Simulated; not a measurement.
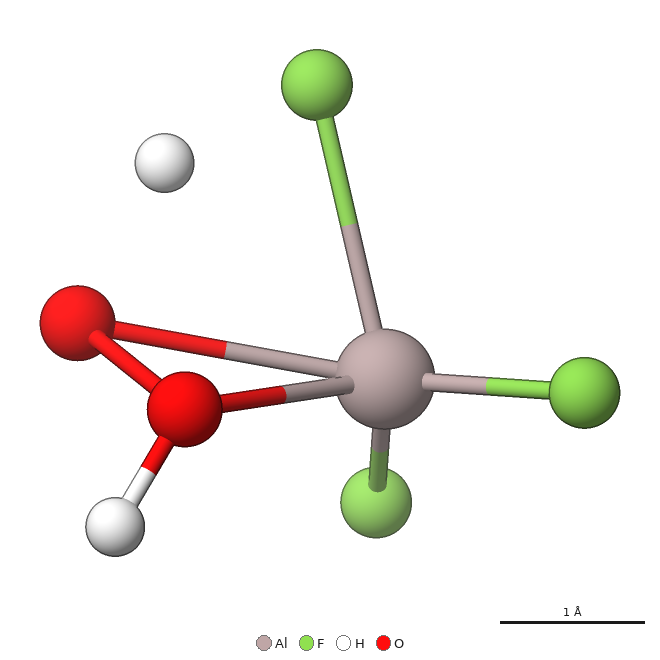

The structure as it stands in the input.

The calculation was set up as follows.

```yaml
crystal:
  periodic: [false, false, false]
  atoms:
    - {symbol: Al, position_ang: [-0.797766, 0.140340, -0.260149]}
    - {symbol: F, position_ang: [-0.486291, -1.532043, 0.987675]}
    - {symbol: F, position_ang: [-1.025159, -0.083111, -1.879024]}
    - {symbol: F, position_ang: [-1.923298, 1.048692, 0.537786]}
    - {symbol: H, position_ang: [0.614670, -1.258355, 0.584015]}
    - {symbol: O, position_ang: [1.288012, -0.515544, -0.202174]}
    - {symbol: O, position_ang: [0.879661, 0.784448, 0.349955]}
    - {symbol: H, position_ang: [1.450272, 1.415473, -0.118084]}
basis:
  gaussian: {orbitals: def2-SVP}
hamiltonian: {xc: pbe0, dispersion: d4}
saddle:
  f_tol: 0.04
  max_steps: 70
  order_check: false
  mode_guess:
    - [0.8060, 0.4928, -0.5650]
    - [1.0619, -0.5654, 0.2562]
    - [0.0000, 0.0000, 0.0000]
    - [0.0000, 0.0000, 0.0000]
    - [-1.4428, -0.8103, 0.9523]
    - [-0.4251, 0.8829, -0.6436]
    - [0.0000, 0.0000, 0.0000]
    - [0.0000, 0.0000, 0.0000]
```

Result (its end):

```
reference -18849.53108660 eV, -692.7074907617 hartree; 29, 29 occupied and 69, 69 virtual orbitals, 960 factors
saddle step  69: F+E_penalty+E_count = -18849.61138801 eV  max|allowed force component| = 4.110e-2 eV/Å  curvature = +0.0146 eV/Å²  mode residual = 2.44e-1 eV/Å²  Δτ_max = 0.0529 Å  (1 rotations, 4 force calls, 84 SCF iters)  cluster: 3 rotations left out, max|force component along them| = 4.028e-7 eV/Å
these checks for a lower state are left out or cut short: starts, cluster_reference, orbital_swaps, neighbouring_geometries, increment
960 factors; integrals over basis functions are off by at most 3.9e-4 eV
mean field -18849.53018810 eV, -692.7074577423 hartree, gradient 7.3e-6 eV, S^2 0.000000; 0 other end points of the search recorded, 0 dependent functions left out
the calculation of the forces begins
reference -18849.53022335 eV, -692.7074590375 hartree; 29, 29 occupied and 69, 69 virtual orbitals, 960 factors
these checks for a lower state are left out or cut short: stability, starts, cluster_reference, orbital_swaps, neighbouring_geometries, increment
960 factors; integrals over basis functions are off by at most 3.9e-4 eV
mean field -18849.52998923 eV, -692.7074504339 hartree, gradient 9.1e-7 eV, S^2 0.000000; 0 other end points of the search recorded, 0 dependent functions left out
the calculation of the forces begins
reference -18849.53002449 eV, -692.7074517295 hartree; 29, 29 occupied and 69, 69 virtual orbitals, 960 factors
these checks for a lower state are left out or cut short: stability, starts, cluster_reference, orbital_swaps, neighbouring_geometries, increment
960 factors; integrals over basis functions are off by at most 3.9e-4 eV
mean field -18849.52751141 eV, -692.7073593755 hartree, gradient 2.3e-6 eV, S^2 0.000000; 0 other end points of the search recorded, 0 dependent functions left out
the calculation of the forces begins
reference -18849.52754647 eV, -692.7073606641 hartree; 29, 29 occupied and 69, 69 virtual orbitals, 960 factors
these checks for a lower state are left out or cut short: stability, starts, cluster_reference, orbital_swaps, neighbouring_geometries, increment
960 factors; integrals over basis functions are off by at most 3.9e-4 eV
mean field -18849.53091802 eV, -692.7074845664 hartree, gradient 2.3e-6 eV, S^2 0.000000; 0 other end points of the search recorded, 0 dependent functions left out
the calculation of the forces begins
reference -18849.53095326 eV, -692.7074858613 hartree; 29, 29 occupied and 69, 69 virtual orbitals, 960 factors
saddle step  70: F+E_penalty+E_count = -18849.61116410 eV  max|allowed force component| = 4.043e-2 eV/Å  curvature = +0.0191 eV/Å²  mode residual = 2.39e-1 eV/Å²  Δτ_max = 0.0526 Å  (1 rotations, 4 force calls, 83 SCF iters)  cluster: 3 rotations left out, max|force component along them| = 4.003e-7 eV/Å
Error: the saddle search did not converge after 70 steps: max|allowed force component| = 4.04e-2 eV/Å (threshold 4.0e-2). At the last step the curvature along the mode is +0.019 eV/Å² (extrapolated from the last rotation, not read by a force call), not resolved as negative, so the search is still climbing. That curvature's residual is 2.39e-1 eV/Å². Where the curvature misses the negative of `saddle.curvature_tol` by less than that, a larger `saddle.rotation.max_rotations` or a tighter `saddle.rotation.residual_tol` may find a negative one. To go on, start nearer the saddle, give a better `saddle.mode_guess`, or set a larger `saddle.max_steps` (a set value also replaces the default of 250 for a search that goes on from a second negative curvature), or search again from the last step's geometry and mode. From 56 of its steps before the last this search moved with no negative curvature along its mode to follow. A search started from a geometry of this one does not count those moves and, where it converges, warns only of its own. Where this run's directory can be resumed (`checkpoint.write`), a resume goes on for up to `saddle.max_steps` more
F+E_penalty+E_count at the last step = -18849.61116410 eV
to start another search from the last step: its geometry and its mode (saddle.mode_guess, Cartesian):
  atoms:
    - { symbol: Al, position_ang: [-0.02506847, 0.91478663, -0.66730437] }
    - { symbol: F, position_ang: [-0.96724991, -4.19168329, 2.10192259] }
    - { symbol: F, position_ang: [-0.66485726, 0.84239428, -2.18807452] }
    - { symbol: F, position_ang: [-1.00098443, 0.58399689, 0.61899871] }
    - { symbol: H, position_ang: [-1.86728202, -4.38445700, 2.12070653] }
    - { symbol: O, position_ang: [1.73159249, 0.99574329, -0.49500604] }
    - { symbol: O, position_ang: [1.18340891, 2.38497931, -0.37845414] }
    - { symbol: H, position_ang: [1.61054168, 2.85413991, -1.11278875] }
  mode_guess:
    - [0.05153275, 0.14064935, -0.14894096]
    - [-0.14130583, -0.55835476, 0.43824790]
    - [-0.02754556, 0.16670166, -0.11753841]
    - [0.12620087, -0.01230538, -0.12803392]
    - [-0.19588828, -0.32741721, 0.12906999]
    - [0.05589358, 0.17120013, -0.22478802]
    - [0.04416398, 0.14880815, -0.02531897]
    - [0.08694848, 0.27071806, 0.07730239]
```

The run did not converge.

Cost: the run behind this (8 atoms in its input) lasted 3.6 min of wall time on 4 threads (processor not recorded). The program was a development build.
